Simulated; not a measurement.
# In on the Na site in NaCl: how the atoms around it move

In on the Na site in NaCl, a crystal with space group Fm3̄m: neutral, in a supercell of 64 atoms. The atoms were relaxed with PBEsol.

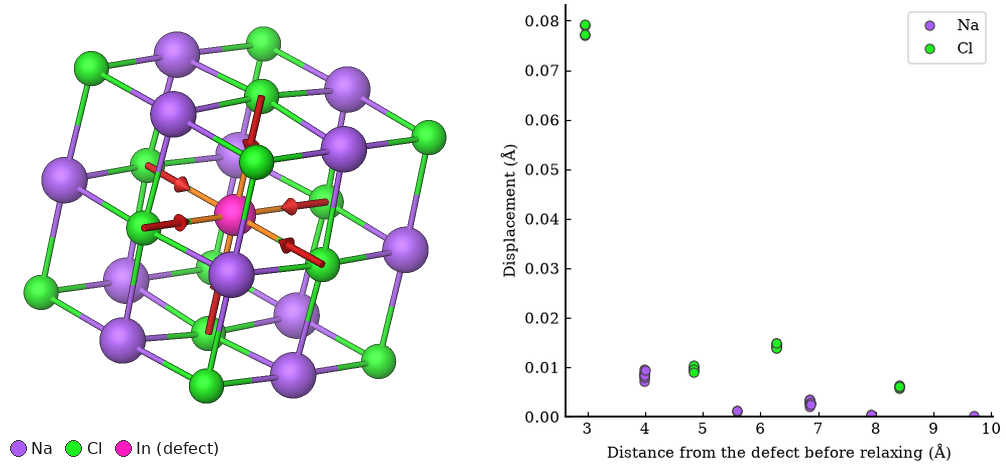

Left: the surroundings of the defect before relaxing, with arrows 19 times as long as the displacements. Right: how far each other atom moves.

The nearest neighbours of the In atom are six Cl. Their distance from it shrinks from 2.96 to 2.88 Å on average. The largest displacement of another atom is 0.08 Å; beyond 5.6 Å, half the shortest distance between a defect and its periodic image, no atom moves by more than 0.02 Å.

Measured cost: 64 s on 4 threads of Arm Neoverse V2, shared host (relaxation of atoms, from a saved state, PBEsol, spin-polarised, Na31InCl32, 64 atoms, k-mesh 1×1×1, cutoff 420 eV). The earlier runs whose files it reads are not counted.
